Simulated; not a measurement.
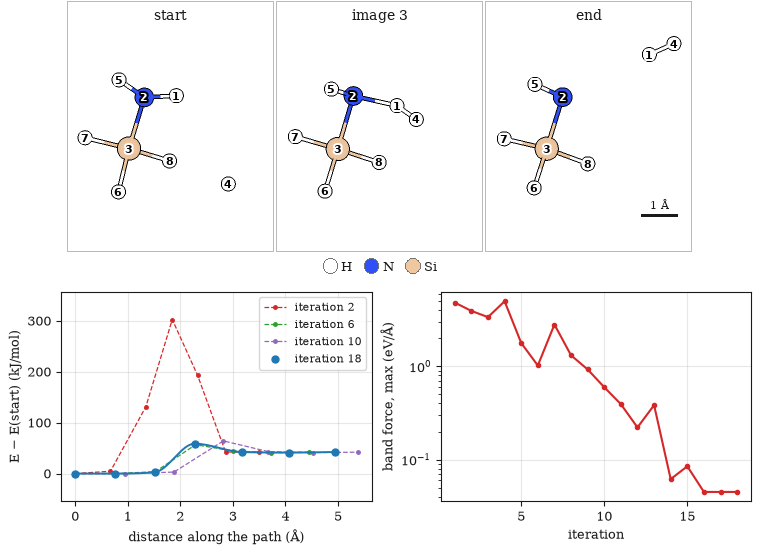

A nudged-elastic-band calculation for SiNH₆ (multiplicity 2), made up of SiNH$_{5}$ and H. Images are numbered from 0 (start) to 6 (end). The plot follows the band through its iterations. A ball-and-stick model, seen at a tilt.

Computed with UKS PBE0-D4/def2-SVP. Settings: 5 movable images; climbing image.

Did the band converge, and can the barrier be trusted?

The run is converged, with reservations. The band converged in 18 iterations. The largest component of the band force went from 4.8 to 0.045 eV/Å. The climbing image converged on the top of the path. The largest force component is 0.25 eV/Å at the start and 0.54 eV/Å at the end; unless such forces sit on atoms held in place, that end is no minimum, and the barrier measured from it can be far off. The first iteration put the highest image at 379.3 kJ/mol. The energy climbs by 58.7 kJ/mol to image 3 and then falls by 16.6 kJ/mol, so the end point sits at +42.0 kJ/mol.

Limits of the set-up: the start holds two separate molecules, 2.9 Å apart at their closest, whose relative position is a soft coordinate.

The run took 2.8 min on 2 threads of Arm Neoverse V1 (shared host).
